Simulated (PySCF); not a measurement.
## SiBr (charge +1): single-point calculation

- system: SiBr, charge +1
- method: UKS-revtpss/cc-pvdz, tda (PySCF 2.14.0)

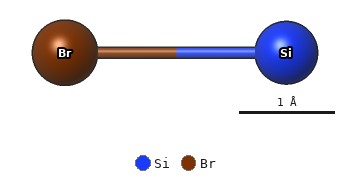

The structure (ball-and-stick view, seen on its broad side).

**The input**
```python
from pyscf import gto, dft, tdscf

mol = gto.M(
    atom='Si 0 0 0; Br 0 0 2.33',
    basis='cc-pvdz',
    charge=1,
    spin=0,
    verbose=3,
)
mf = dft.UKS(mol, xc='revtpss')
mf.kernel()
td = tdscf.TDA(mf)
td.nstates = 6
td.kernel()
td.analyze()
mf.dip_moment()
print('orbital energies (hartree):', [e[max(0, n-3):n+3].round(4) for e, n in zip(mf.mo_energy, mol.nelec)])
```

Run as:
```bash
OMP_NUM_THREADS=1 python input.py
```

**What the program printed**
```
converged SCF energy = -2862.51862365581  <S^2> = 1.7266188e-12  2S+1 = 1
Excitation energies (eV)
[2.93323766 3.13116583 3.13117782 3.53497903 3.53498256 3.63523493]

** Excitation energies and oscillator strengths **
Excited State   1:      2.93324 eV    422.69 nm  f=0.0000
Excited State   2:      3.13117 eV    395.97 nm  f=0.0000
Excited State   3:      3.13118 eV    395.97 nm  f=0.0000
Excited State   4:      3.53498 eV    350.74 nm  f=0.0000
Excited State   5:      3.53498 eV    350.73 nm  f=0.0000
Excited State   6:      3.63523 eV    341.06 nm  f=0.0000

WARN: System has nonzero charge 1; the dipole moment is origin-dependent.
Location of origin: [0. 0. 0.]

Dipole moment(X, Y, Z, Debye): -0.00000, -0.00000,  2.21855
orbital energies (hartree): [array([-0.539 , -0.5218, -0.5218, -0.3919, -0.3919, -0.2842]), array([-0.539 , -0.5218, -0.5218, -0.3919, -0.3919, -0.2842])]
```

**Summary**

| quantity | value |
| --- | --- |
| outcome | converged |
| SCF energy | −2862.518624 hartree |
| hardware | 1 CPU thread, shared host |
| wall time | 12 s |

Hardware used: one thread of Intel Xeon Platinum 8559C. The machine was shared with other jobs.
